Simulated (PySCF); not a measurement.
# C3H11NO2Si2: what the fields show

```xyz
19

N    -0.5505   -1.0317    1.4045
Si    0.1435    0.1142    0.3287
C    -1.1500    0.4143   -1.0305
Si   -2.8181    1.0614   -0.4185
C     1.6234   -0.7560   -0.5413
O     2.9080   -0.3339   -0.0624
C     3.0478   -0.2289    1.2270
O     2.2029   -0.4225    2.0600
H     0.0341   -1.3689    2.1551
H    -1.4844   -0.8589    1.7403
H     0.6035    1.4255    0.8156
H    -0.7453    1.1256   -1.7497
H    -1.3150   -0.5105   -1.5820
H    -3.6475    1.4530   -1.5637
H    -3.5254    0.0211    0.3347
H    -2.6255    2.2239    0.4515
H     1.6545   -0.5474   -1.6081
H     1.5510   -1.8368   -0.4062
H     4.0834    0.0657    1.4676
```

Geometry: GFN2-xTB.

These are results of PySCF 2.14.0, PBE0/pcSseg-1, SCF density, gas phase, non-relativistic, not measurements.

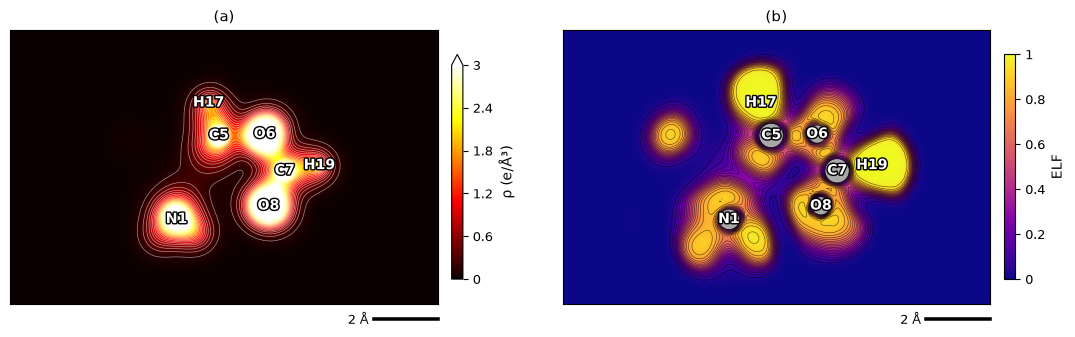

Figure 1. (a) electron density; (b) electron localisation function on the plane of atoms O8, C7 and H19. Grey discs cover the atomic cores in the ELF map.

> Describe what can be read from this map.

The section cuts through N, C, O and H sites. C–O (1.20 Å): ρ at the midpoint is about 3.3 e/Å³; the ELF peaks at about 0.85 between the atoms: a short, multiple covalent bond. C–O (1.30 Å): the density is about 2.7 e/Å³ at the midpoint; the ELF peaks at about 0.90 between the atoms: a short, strongly polar bond. C–H (1.09 Å): ρ at the midpoint is about 2.1 e/Å³; the ELF climbs to about 1 towards the hydrogen, as it does in any bond to H: an ordinary covalent bond to hydrogen. The ELF also peaks beside O6, away from the bonds: lone-pair regions.

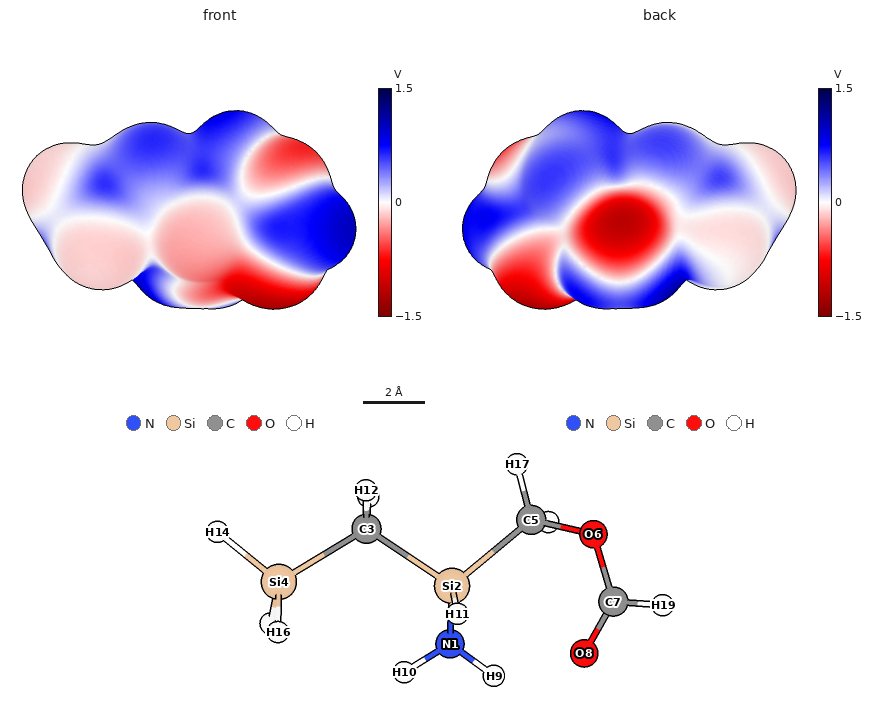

Figure 2. The electrostatic potential painted on the density surface at 0.001 e/bohr³, seen from the front and from behind; red is negative and blue positive. The bare structure is drawn below in the same view.

> Where is the surface potential most negative and most positive?

The most negative region (about −1.2 V) lies over O8, the most positive (about +1.0 V) over H10 and H19. O8 is a likely acceptor of a hydrogen bond.

> How polar is the molecule by this calculation?

Its dipole moment is 1.21 D.

Time and hardware: the PBE0/pcSseg-1 NMR shielding run behind this (19 atoms in its input) took 80 s (wall time) on one thread of Arm Neoverse N1, with a peak memory of 0.93 GiB. The host was shared with other jobs, which can slow a run.
